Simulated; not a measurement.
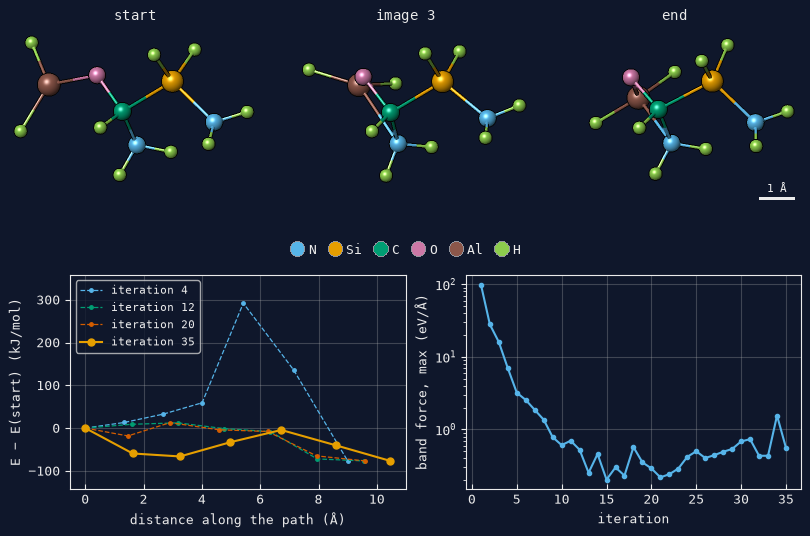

A search for the minimum-energy path of CH9AlN2OSi by the nudged elastic band. Images are numbered from 0 (start) to 6 (end). The plot follows the band through its iterations. The picture is a ball-and-stick view, seen at a tilt.

Theory: RKS PBE0/6-31G*. Run with 5 movable images; climbing image; force threshold 0.05 eV/Å; iteration limit 35; starting path through a guess of the saddle point.

**How did the profile develop, and is the result final?**

The result isn't final. The band hadn't converged when the run stopped after 35 iterations. The largest component of the band force went from 100 to 0.56 eV/Å. The largest force component is 0.42 eV/Å at the start and 0.00 eV/Å at the end; unless such forces sit on atoms held in place, that end is no minimum, and the barrier measured from it can be far off. The first iteration put the highest image at 2786.9 kJ/mol. Relative to the start the highest point is image 0 at 0.0 kJ/mol and the end lies at −76.8 kJ/mol, but the profile dips to −66.3 kJ/mol at image 2 on the way, so there may be an intermediate minimum, or an end is no minimum.

The run took 15 min on 2 threads of Intel(R) Xeon(R) Platinum 8259CL CPU @ 2.50GHz (Skylake/Cascade Lake), on a shared host, peak memory 0.34 GiB.
